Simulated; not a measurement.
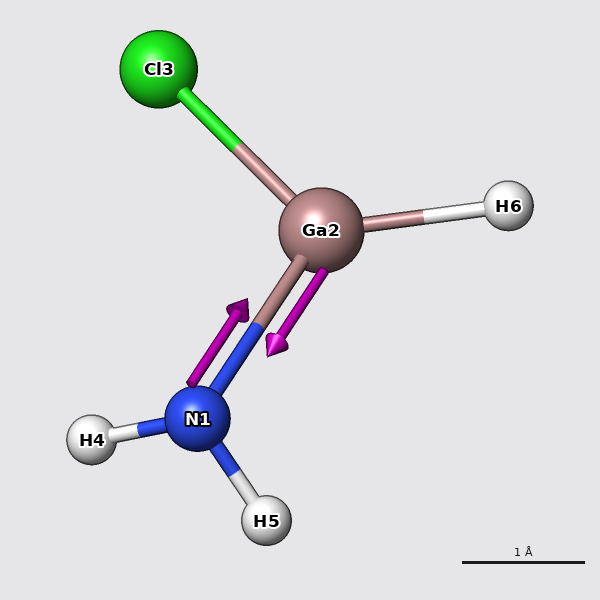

Arrows show the forces on the atoms, 0.3 Å of arrow for 1 eV/Å; forces under a tenth of the largest aren't drawn. Level of theory: PBE0-D4/def2-TZVP.

**Along which bond is the force strongest?**

N1–Ga2, now 2.214 Å: the forces pull its atoms together, so a first step downhill shortens it.

List the force components in the frame of the picture (x right, y up, z towards the viewer), in eV/Å.

```tsv
atom	Fx	Fy	Fz
N1	1.56	2.37	−1.86
Ga2	−1.56	−2.37	1.85
Cl3	0.00	0.00	0.00
H4	0.00	0.00	0.00
H5	0.00	0.00	0.00
H6	0.00	0.00	0.00
```

Run time: the run behind this (6 atoms in its input) took 33 s of wall time on 2 threads (processor not recorded). The program was a development build.
